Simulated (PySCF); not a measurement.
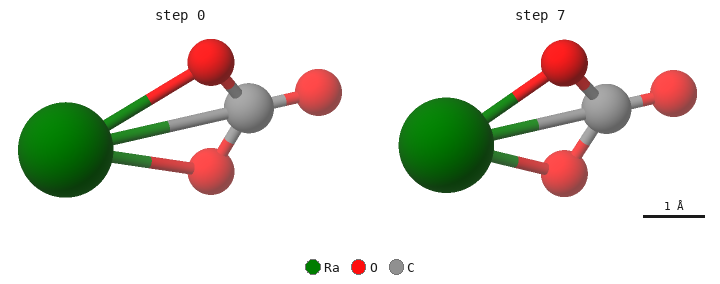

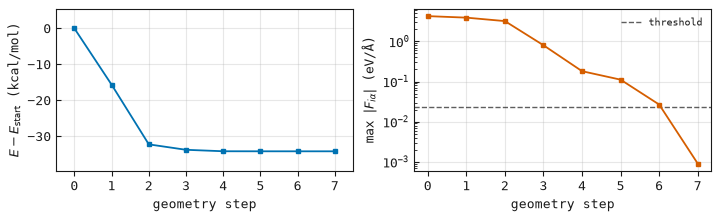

First and last geometry of a relaxation of RaCO$_{3}$, with the history of the run. Style: ball-and-stick. Shown at a tilt.

These are results of RKS PBE0, Ra CRENBL with ECP78, O def2-SVP, C def2-SVP; non-relativistic Hamiltonian with scalar-relativistic core potentials; density fitting in PySCF, not measurements. Set-up: symmetry kept (C2v).

### Did the run converge, and what did it change?

It converged. The energy falls by 34.2 kcal/mol in 7 geometry steps. Largest force component: 4.3 eV/Å at the start, 0.0009 eV/Å at the end. The Ra atom moves most after the best rigid fit: 0.37 Å. By element the largest moves are Ra 0.37 Å, O 0.12 Å, C 0.04 Å. Among the contacts that change: O–Ra 2.830 → 2.393 Å, C–Ra 3.287 → 2.873 Å, C–O 1.293 → 1.346 Å, C–O 1.250 → 1.208 Å. Among the angles between lasting bonds that change: O–Ra–O 45.7° → 55.5°, O–Ra–C 22.9° → 27.7°, O–C–O 116.6° → 111.8°. Cost: 20 s on 2 threads of Arm Neoverse V1, with other jobs on the host, peak memory 0.61 GiB.
